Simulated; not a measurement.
## Molecular dynamics, with input and output: C4H8OSi (part 1 of 6)

The run: molecular dynamics of C4H8OSi. Method and program: RKS PBE0-D4/STO-3G.

It belongs to a series of runs on one base structure; here: dynamics from the last frame of an earlier run. Figures and captions count atoms from 1; the log counts them from 0 in places.

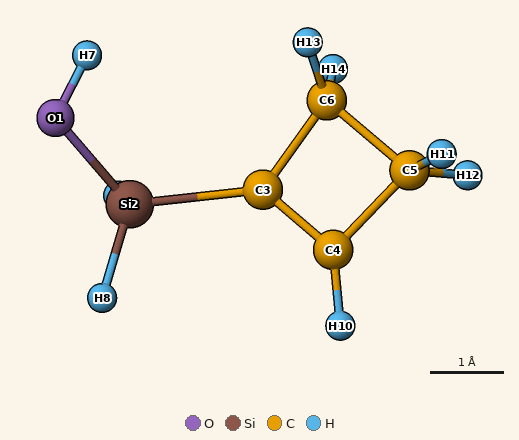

*The starting structure (ball-and-stick view, seen at a tilt; atoms are numbered from 1 in the order of the input).*

Bond lengths as drawn: C–C 1.32 to 1.55 Å, C–H 1.06 to 1.12 Å, C–Si 1.89 Å, H–O 0.99 Å, H–Si 1.44 to 1.45 Å and O–Si 1.76 Å.

Input
```yaml
crystal:
  periodic: [false, false, false]
  atoms:
    - { symbol: O, position_ang: [-2.785394, -0.946787, 0.713129] }
    - { symbol: Si, position_ang: [-1.32341, -1.494351, -0.099488] }
    - { symbol: C, position_ang: [0.124886, -0.283717, 0.014788] }
    - { symbol: C, position_ang: [1.412785, -0.411874, 0.250741] }
    - { symbol: C, position_ang: [1.693775, 1.082771, 0.10512] }
    - { symbol: C, position_ang: [0.18212, 1.219588, -0.206891] }
    - { symbol: H, position_ang: [-2.911352, -0.019056, 0.382489] }
    - { symbol: H, position_ang: [-0.896396, -2.709681, 0.551266] }
    - { symbol: H, position_ang: [-1.617617, -1.678089, -1.511053] }
    - { symbol: H, position_ang: [2.077539, -1.224085, 0.386219] }
    - { symbol: H, position_ang: [2.001914, 1.640143, 0.966192] }
    - { symbol: H, position_ang: [2.349712, 1.351363, -0.765492] }
    - { symbol: H, position_ang: [-0.435041, 1.838847, 0.439424] }
    - { symbol: H, position_ang: [-0.050571, 1.488603, -1.24707] }
basis:
  gaussian: { orbitals: STO-3G }
hamiltonian:
  xc: pbe0
  dispersion: d4
md:
  timestep: 0.5
  n_steps: 250
  ensemble: nve
  temperature: 400.0
  initial_velocities: maxwell_boltzmann
  seed: 175628
scf:
  lower_state_search: "off"
```

Command:
```bash
dft run input.yaml --threads 1 --pin off --max-ram 2048MiB --backend cpu --events-out ev --progress --plain --runs-dir out
```

The program's output
```
Engine: dft, aarch64-unknown-linux-gnu
Functional definition: PBE0
  parameter a = 0.25
  parameter kappa = 0.804
  parameter beta = 0.06672455060314922
  exchange = (1 - a)*pbe_x(kappa = kappa, mu = beta*pi^2/3) + a*exact_x
  correlation = pbe_c(beta = beta)
these checks for a lower state are left out or cut short: stability, starts, cluster_reference, orbital_swaps, neighbouring_geometries, increment
618 factors; integrals over basis functions are off by at most 1.2e-5 eV
mean field evaluation 1: about -14019.1410 eV, gradient 2.3e1 eV
mean field evaluation 2: about -14018.9041 eV, gradient 2.6e1 eV
mean field evaluation 4: about -14021.0144 eV, gradient 1.5e0 eV
mean field evaluation 8: about -14020.9486 eV, gradient 2.9e-2 eV
mean field evaluation 16: about -14020.9486 eV, gradient 1.6e-6 eV
mean field -14020.94856558 eV, -515.2603560447 hartree, gradient 1.6e-6 eV, S^2 0.000000; 0 other end points of the search recorded, 0 dependent functions left out
the calculation of the forces begins
reference -14020.94858580 eV, -515.2603567880 hartree; 27, 27 occupied and 15, 15 virtual orbitals, 618 factors
md step     0: t =     0.00 fs  T =   400.0 K  F+E_penalty+E_count = -14021.21237627 eV  E_kin = 0.620448 eV  conserved = -14020.59192828 eV  (14 SCF iters)
these checks for a lower state are left out or cut short: stability, starts, cluster_reference, orbital_swaps, neighbouring_geometries, increment
618 factors; integrals over basis functions are off by at most 1.3e-5 eV
mean field -14020.92662898 eV, -515.2595498897 hartree, gradient 3.0e-6 eV, S^2 0.000000; 0 other end points of the search recorded, 0 dependent functions left out
the calculation of the forces begins
reference -14020.92664917 eV, -515.2595506316 hartree; 27, 27 occupied and 15, 15 virtual orbitals, 618 factors
md step     1: t =     0.50 fs  T =   386.2 K  F+E_penalty+E_count = -14021.19045177 eV  E_kin = 0.599074 eV  conserved = -14020.59137816 eV  (18 SCF iters, 3 dispersion substeps)
[... from here on the SCF iterations and repeated set-up lines of each step are left out, up to the last step ...]
md step     2: t =     1.00 fs  T =   374.4 K  F+E_penalty+E_count = -14021.17184799 eV  E_kin = 0.580688 eV  conserved = -14020.59116033 eV  (18 SCF iters, 3 dispersion substeps)
md step     3: t =     1.50 fs  T =   366.6 K  F+E_penalty+E_count = -14021.16002834 eV  E_kin = 0.568696 eV  conserved = -14020.59133213 eV  (19 SCF iters, 3 dispersion substeps)
md step     4: t =     2.00 fs  T =   361.5 K  F+E_penalty+E_count = -14021.15249469 eV  E_kin = 0.560782 eV  conserved = -14020.59171304 eV  (19 SCF iters, 3 dispersion substeps)
md step     5: t =     2.50 fs  T =   355.5 K  F+E_penalty+E_count = -14021.14345069 eV  E_kin = 0.551413 eV  conserved = -14020.59203789 eV  (19 SCF iters, 3 dispersion substeps)
md step     6: t =     3.00 fs  T =   345.3 K  F+E_penalty+E_count = -14021.12779170 eV  E_kin = 0.535650 eV  conserved = -14020.59214185 eV  (19 SCF iters, 3 dispersion substeps)
md step     7: t =     3.50 fs  T =   329.9 K  F+E_penalty+E_count = -14021.10370230 eV  E_kin = 0.511682 eV  conserved = -14020.59202074 eV  (19 SCF iters, 3 dispersion substeps)
md step     8: t =     4.00 fs  T =   310.2 K  F+E_penalty+E_count = -14021.07287981 eV  E_kin = 0.481115 eV  conserved = -14020.59176489 eV  (19 SCF iters, 3 dispersion substeps)
md step     9: t =     4.50 fs  T =   288.7 K  F+E_penalty+E_count = -14021.03924523 eV  E_kin = 0.447774 eV  conserved = -14020.59147162 eV  (19 SCF iters, 3 dispersion substeps)
md step    10: t =     5.00 fs  T =   268.3 K  F+E_penalty+E_count = -14021.00741192 eV  E_kin = 0.416200 eV  conserved = -14020.59121228 eV  (19 SCF iters, 3 dispersion substeps)
md step    11: t =     5.50 fs  T =   251.7 K  F+E_penalty+E_count = -14020.98147045 eV  E_kin = 0.390423 eV  conserved = -14020.59104794 eV  (19 SCF iters, 3 dispersion substeps)
md step    12: t =     6.00 fs  T =   240.4 K  F+E_penalty+E_count = -14020.96394072 eV  E_kin = 0.372896 eV  conserved = -14020.59104482 eV  (19 SCF iters, 3 dispersion substeps)
md step    13: t =     6.50 fs  T =   234.4 K  F+E_penalty+E_count = -14020.95476383 eV  E_kin = 0.363527 eV  conserved = -14020.59123720 eV  (19 SCF iters, 3 dispersion substeps)
md step    14: t =     7.00 fs  T =   231.7 K  F+E_penalty+E_count = -14020.95089005 eV  E_kin = 0.359330 eV  conserved = -14020.59155988 eV  (19 SCF iters, 3 dispersion substeps)
md step    15: t =     7.50 fs  T =   229.2 K  F+E_penalty+E_count = -14020.94740189 eV  E_kin = 0.355572 eV  conserved = -14020.59182990 eV  (19 SCF iters, 3 dispersion substeps)
md step    16: t =     8.00 fs  T =   224.7 K  F+E_penalty+E_count = -14020.94031835 eV  E_kin = 0.348472 eV  conserved = -14020.59184611 eV  (19 SCF iters, 3 dispersion substeps)
md step    17: t =     8.50 fs  T =   217.9 K  F+E_penalty+E_count = -14020.92958505 eV  E_kin = 0.338043 eV  conserved = -14020.59154249 eV  (19 SCF iters, 3 dispersion substeps)
md step    18: t =     9.00 fs  T =   212.1 K  F+E_penalty+E_count = -14020.92000073 eV  E_kin = 0.328940 eV  conserved = -14020.59106058 eV  (19 SCF iters, 3 dispersion substeps)
md step    19: t =     9.50 fs  T =   211.7 K  F+E_penalty+E_count = -14020.91904943 eV  E_kin = 0.328385 eV  conserved = -14020.59066470 eV  (19 SCF iters, 3 dispersion substeps)
md step    20: t =    10.00 fs  T =   220.7 K  F+E_penalty+E_count = -14020.93287853 eV  E_kin = 0.342303 eV  conserved = -14020.59057595 eV  (19 SCF iters, 3 dispersion substeps)
md step    21: t =    10.50 fs  T =   239.9 K  F+E_penalty+E_count = -14020.96290082 eV  E_kin = 0.372048 eV  conserved = -14020.59085314 eV  (19 SCF iters, 3 dispersion substeps)
md step    22: t =    11.00 fs  T =   266.6 K  F+E_penalty+E_count = -14021.00485327 eV  E_kin = 0.413471 eV  conserved = -14020.59138223 eV  (19 SCF iters, 3 dispersion substeps)
md step    23: t =    11.50 fs  T =   295.6 K  F+E_penalty+E_count = -14021.05053571 eV  E_kin = 0.458587 eV  conserved = -14020.59194849 eV  (19 SCF iters, 3 dispersion substeps)
md step    24: t =    12.00 fs  T =   321.6 K  F+E_penalty+E_count = -14021.09111485 eV  E_kin = 0.498767 eV  conserved = -14020.59234762 eV  (19 SCF iters, 3 dispersion substeps)
md step    25: t =    12.50 fs  T =   340.3 K  F+E_penalty+E_count = -14021.12028465 eV  E_kin = 0.527807 eV  conserved = -14020.59247762 eV  (19 SCF iters, 3 dispersion substeps)
md step    26: t =    13.00 fs  T =   350.4 K  F+E_penalty+E_count = -14021.13590022 eV  E_kin = 0.543542 eV  conserved = -14020.59235818 eV  (19 SCF iters, 3 dispersion substeps)
md step    27: t =    13.50 fs  T =   353.1 K  F+E_penalty+E_count = -14021.13974388 eV  E_kin = 0.547658 eV  conserved = -14020.59208581 eV  (19 SCF iters, 3 dispersion substeps)
md step    28: t =    14.00 fs  T =   350.9 K  F+E_penalty+E_count = -14021.13603803 eV  E_kin = 0.544258 eV  conserved = -14020.59177997 eV  (19 SCF iters, 3 dispersion substeps)
md step    29: t =    14.50 fs  T =   346.9 K  F+E_penalty+E_count = -14021.12957046 eV  E_kin = 0.538028 eV  conserved = -14020.59154211 eV  (19 SCF iters, 3 dispersion substeps)
md step    30: t =    15.00 fs  T =   343.4 K  F+E_penalty+E_count = -14021.12406145 eV  E_kin = 0.532620 eV  conserved = -14020.59144170 eV  (19 SCF iters, 3 dispersion substeps)
md step    31: t =    15.50 fs  T =   341.4 K  F+E_penalty+E_count = -14021.12106862 eV  E_kin = 0.529566 eV  conserved = -14020.59150234 eV  (19 SCF iters, 3 dispersion substeps)
md step    32: t =    16.00 fs  T =   340.4 K  F+E_penalty+E_count = -14021.11966415 eV  E_kin = 0.527982 eV  conserved = -14020.59168175 eV  (18 SCF iters, 3 dispersion substeps)
md step    33: t =    16.50 fs  T =   338.6 K  F+E_penalty+E_count = -14021.11714747 eV  E_kin = 0.525277 eV  conserved = -14020.59187081 eV  (19 SCF iters, 3 dispersion substeps)
md step    34: t =    17.00 fs  T =   334.5 K  F+E_penalty+E_count = -14021.11072815 eV  E_kin = 0.518777 eV  conserved = -14020.59195106 eV  (19 SCF iters, 3 dispersion substeps)
md step    35: t =    17.50 fs  T =   327.1 K  F+E_penalty+E_count = -14021.09926407 eV  E_kin = 0.507367 eV  conserved = -14020.59189733 eV  (19 SCF iters, 3 dispersion substeps)
md step    36: t =    18.00 fs  T =   317.1 K  F+E_penalty+E_count = -14021.08361792 eV  E_kin = 0.491813 eV  conserved = -14020.59180472 eV  (19 SCF iters, 3 dispersion substeps)
md step    37: t =    18.50 fs  T =   305.3 K  F+E_penalty+E_count = -14021.06531090 eV  E_kin = 0.473540 eV  conserved = -14020.59177047 eV  (19 SCF iters, 3 dispersion substeps)
md step    38: t =    19.00 fs  T =   292.3 K  F+E_penalty+E_count = -14021.04517833 eV  E_kin = 0.453425 eV  conserved = -14020.59175334 eV  (19 SCF iters, 3 dispersion substeps)
md step    39: t =    19.50 fs  T =   278.7 K  F+E_penalty+E_count = -14021.02387628 eV  E_kin = 0.432242 eV  conserved = -14020.59163440 eV  (19 SCF iters, 3 dispersion substeps)
md step    40: t =    20.00 fs  T =   265.6 K  F+E_penalty+E_count = -14021.00342704 eV  E_kin = 0.412024 eV  conserved = -14020.59140336 eV  (19 SCF iters, 3 dispersion substeps)
md step    41: t =    20.50 fs  T =   255.4 K  F+E_penalty+E_count = -14020.98728746 eV  E_kin = 0.396085 eV  conserved = -14020.59120215 eV  (19 SCF iters, 3 dispersion substeps)
md step    42: t =    21.00 fs  T =   249.6 K  F+E_penalty+E_count = -14020.97836328 eV  E_kin = 0.387203 eV  conserved = -14020.59116073 eV  (19 SCF iters, 3 dispersion substeps)
md step    43: t =    21.50 fs  T =   248.8 K  F+E_penalty+E_count = -14020.97714065 eV  E_kin = 0.385868 eV  conserved = -14020.59127287 eV  (19 SCF iters, 3 dispersion substeps)
md step    44: t =    22.00 fs  T =   251.6 K  F+E_penalty+E_count = -14020.98171317 eV  E_kin = 0.390270 eV  conserved = -14020.59144315 eV  (19 SCF iters, 3 dispersion substeps)
md step    45: t =    22.50 fs  T =   256.3 K  F+E_penalty+E_count = -14020.98914257 eV  E_kin = 0.397543 eV  conserved = -14020.59159925 eV  (19 SCF iters, 3 dispersion substeps)
md step    46: t =    23.00 fs  T =   261.0 K  F+E_penalty+E_count = -14020.99660669 eV  E_kin = 0.404880 eV  conserved = -14020.59172698 eV  (19 SCF iters, 3 dispersion substeps)
md step    47: t =    23.50 fs  T =   264.3 K  F+E_penalty+E_count = -14021.00172586 eV  E_kin = 0.409888 eV  conserved = -14020.59183796 eV  (19 SCF iters, 3 dispersion substeps)
md step    48: t =    24.00 fs  T =   264.7 K  F+E_penalty+E_count = -14021.00251626 eV  E_kin = 0.410597 eV  conserved = -14020.59191912 eV  (18 SCF iters, 3 dispersion substeps)
md step    49: t =    24.50 fs  T =   261.6 K  F+E_penalty+E_count = -14020.99765877 eV  E_kin = 0.405738 eV  conserved = -14020.59192044 eV  (18 SCF iters, 3 dispersion substeps)
md step    50: t =    25.00 fs  T =   255.0 K  F+E_penalty+E_count = -14020.98728118 eV  E_kin = 0.395500 eV  conserved = -14020.59178148 eV  (18 SCF iters, 3 dispersion substeps)
md step    51: t =    25.50 fs  T =   246.5 K  F+E_penalty+E_count = -14020.97380893 eV  E_kin = 0.382315 eV  conserved = -14020.59149433 eV  (18 SCF iters, 3 dispersion substeps)
md step    52: t =    26.00 fs  T =   239.0 K  F+E_penalty+E_count = -14020.96194985 eV  E_kin = 0.370790 eV  conserved = -14020.59115992 eV  (19 SCF iters, 3 dispersion substeps)
md step    53: t =    26.50 fs  T =   236.0 K  F+E_penalty+E_count = -14020.95703128 eV  E_kin = 0.366059 eV  conserved = -14020.59097225 eV  (19 SCF iters, 3 dispersion substeps)
md step    54: t =    27.00 fs  T =   239.2 K  F+E_penalty+E_count = -14020.96204216 eV  E_kin = 0.370953 eV  conserved = -14020.59108894 eV  (19 SCF iters, 3 dispersion substeps)
md step    55: t =    27.50 fs  T =   247.5 K  F+E_penalty+E_count = -14020.97533633 eV  E_kin = 0.383862 eV  conserved = -14020.59147399 eV  (19 SCF iters, 3 dispersion substeps)
md step    56: t =    28.00 fs  T =   257.5 K  F+E_penalty+E_count = -14020.99126223 eV  E_kin = 0.399388 eV  conserved = -14020.59187463 eV  (19 SCF iters, 3 dispersion substeps)
md step    57: t =    28.50 fs  T =   265.6 K  F+E_penalty+E_count = -14021.00395885 eV  E_kin = 0.411962 eV  conserved = -14020.59199684 eV  (19 SCF iters, 3 dispersion substeps)
md step    58: t =    29.00 fs  T =   270.7 K  F+E_penalty+E_count = -14021.01170744 eV  E_kin = 0.419964 eV  conserved = -14020.59174386 eV  (19 SCF iters, 3 dispersion substeps)
md step    59: t =    29.50 fs  T =   275.3 K  F+E_penalty+E_count = -14021.01833001 eV  E_kin = 0.427017 eV  conserved = -14020.59131297 eV  (19 SCF iters, 3 dispersion substeps)
md step    60: t =    30.00 fs  T =   283.2 K  F+E_penalty+E_count = -14021.03026455 eV  E_kin = 0.439224 eV  conserved = -14020.59104046 eV  (19 SCF iters, 3 dispersion substeps)
md step    61: t =    30.50 fs  T =   296.9 K  F+E_penalty+E_count = -14021.05157972 eV  E_kin = 0.460452 eV  conserved = -14020.59112813 eV  (19 SCF iters, 3 dispersion substeps)
md step    62: t =    31.00 fs  T =   315.5 K  F+E_penalty+E_count = -14021.08090637 eV  E_kin = 0.489393 eV  conserved = -14020.59151317 eV  (19 SCF iters, 3 dispersion substeps)
md step    63: t =    31.50 fs  T =   335.4 K  F+E_penalty+E_count = -14021.11223061 eV  E_kin = 0.520252 eV  conserved = -14020.59197863 eV  (19 SCF iters, 3 dispersion substeps)
md step    64: t =    32.00 fs  T =   351.8 K  F+E_penalty+E_count = -14021.13808272 eV  E_kin = 0.545748 eV  conserved = -14020.59233500 eV  (19 SCF iters, 3 dispersion substeps)
md step    65: t =    32.50 fs  T =   361.1 K  F+E_penalty+E_count = -14021.15253510 eV  E_kin = 0.560045 eV  conserved = -14020.59249002 eV  (19 SCF iters, 3 dispersion substeps)
md step    66: t =    33.00 fs  T =   361.3 K  F+E_penalty+E_count = -14021.15283127 eV  E_kin = 0.560413 eV  conserved = -14020.59241848 eV  (19 SCF iters, 3 dispersion substeps)
md step    67: t =    33.50 fs  T =   353.2 K  F+E_penalty+E_count = -14021.13992952 eV  E_kin = 0.547803 eV  conserved = -14020.59212656 eV  (19 SCF iters, 3 dispersion substeps)
md step    68: t =    34.00 fs  T =   339.6 K  F+E_penalty+E_count = -14021.11839854 eV  E_kin = 0.526729 eV  conserved = -14020.59166922 eV  (19 SCF iters, 3 dispersion substeps)
md step    69: t =    34.50 fs  T =   325.1 K  F+E_penalty+E_count = -14021.09543454 eV  E_kin = 0.504243 eV  conserved = -14020.59119148 eV  (19 SCF iters, 3 dispersion substeps)
md step    70: t =    35.00 fs  T =   314.3 K  F+E_penalty+E_count = -14021.07850718 eV  E_kin = 0.487588 eV  conserved = -14020.59091930 eV  (19 SCF iters, 3 dispersion substeps)
md step    71: t =    35.50 fs  T =   310.1 K  F+E_penalty+E_count = -14021.07195995 eV  E_kin = 0.480950 eV  conserved = -14020.59101033 eV  (19 SCF iters, 3 dispersion substeps)
md step    72: t =    36.00 fs  T =   311.4 K  F+E_penalty+E_count = -14021.07449939 eV  E_kin = 0.483048 eV  conserved = -14020.59145161 eV  (19 SCF iters, 3 dispersion substeps)
md step    73: t =    36.50 fs  T =   314.3 K  F+E_penalty+E_count = -14021.07949142 eV  E_kin = 0.487468 eV  conserved = -14020.59202391 eV  (19 SCF iters, 3 dispersion substeps)
md step    74: t =    37.00 fs  T =   313.2 K  F+E_penalty+E_count = -14021.07826016 eV  E_kin = 0.485801 eV  conserved = -14020.59245911 eV  (19 SCF iters, 3 dispersion substeps)
md step    75: t =    37.50 fs  T =   304.0 K  F+E_penalty+E_count = -14021.06419235 eV  E_kin = 0.471608 eV  conserved = -14020.59258402 eV  (19 SCF iters, 3 dispersion substeps)
md step    76: t =    38.00 fs  T =   285.7 K  F+E_penalty+E_count = -14021.03551528 eV  E_kin = 0.443175 eV  conserved = -14020.59234072 eV  (20 SCF iters, 3 dispersion substeps)
md step    77: t =    38.50 fs  T =   260.7 K  F+E_penalty+E_count = -14020.99621953 eV  E_kin = 0.404441 eV  conserved = -14020.59177825 eV  (20 SCF iters, 3 dispersion substeps)
md step    78: t =    39.00 fs  T =   234.7 K  F+E_penalty+E_count = -14020.95514773 eV  E_kin = 0.364060 eV  conserved = -14020.59108779 eV  (20 SCF iters, 3 dispersion substeps)
md step    79: t =    39.50 fs  T =   214.3 K  F+E_penalty+E_count = -14020.92290806 eV  E_kin = 0.332334 eV  conserved = -14020.59057360 eV  (19 SCF iters, 3 dispersion substeps)
md step    80: t =    40.00 fs  T =   204.2 K  F+E_penalty+E_count = -14020.90725565 eV  E_kin = 0.316777 eV  conserved = -14020.59047826 eV  (19 SCF iters, 3 dispersion substeps)
md step    81: t =    40.50 fs  T =   205.5 K  F+E_penalty+E_count = -14020.90949569 eV  E_kin = 0.318682 eV  conserved = -14020.59081361 eV  (19 SCF iters, 3 dispersion substeps)
md step    82: t =    41.00 fs  T =   214.6 K  F+E_penalty+E_count = -14020.92429702 eV  E_kin = 0.332918 eV  conserved = -14020.59137858 eV  (20 SCF iters, 3 dispersion substeps)
md step    83: t =    41.50 fs  T =   226.2 K  F+E_penalty+E_count = -14020.94273995 eV  E_kin = 0.350836 eV  conserved = -14020.59190388 eV  (20 SCF iters, 3 dispersion substeps)
md step    84: t =    42.00 fs  T =   234.9 K  F+E_penalty+E_count = -14020.95651812 eV  E_kin = 0.364347 eV  conserved = -14020.59217142 eV  (20 SCF iters, 3 dispersion substeps)
md step    85: t =    42.50 fs  T =   238.1 K  F+E_penalty+E_count = -14020.96141774 eV  E_kin = 0.369349 eV  conserved = -14020.59206871 eV  (20 SCF iters, 3 dispersion substeps)
md step    86: t =    43.00 fs  T =   236.9 K  F+E_penalty+E_count = -14020.95907317 eV  E_kin = 0.367442 eV  conserved = -14020.59163126 eV  (20 SCF iters, 3 dispersion substeps)
md step    87: t =    43.50 fs  T =   235.5 K  F+E_penalty+E_count = -14020.95630134 eV  E_kin = 0.365230 eV  conserved = -14020.59107154 eV  (20 SCF iters, 3 dispersion substeps)
md step    88: t =    44.00 fs  T =   239.2 K  F+E_penalty+E_count = -14020.96172515 eV  E_kin = 0.371016 eV  conserved = -14020.59070915 eV  (19 SCF iters, 3 dispersion substeps)
```

Timing: the PBE0-D4/STO-3G dynamics run behind this (14 atoms in its input) took 10 min of wall time on one thread of Arm Neoverse V1. The host was shared, so the time is rough. The program was a development build.
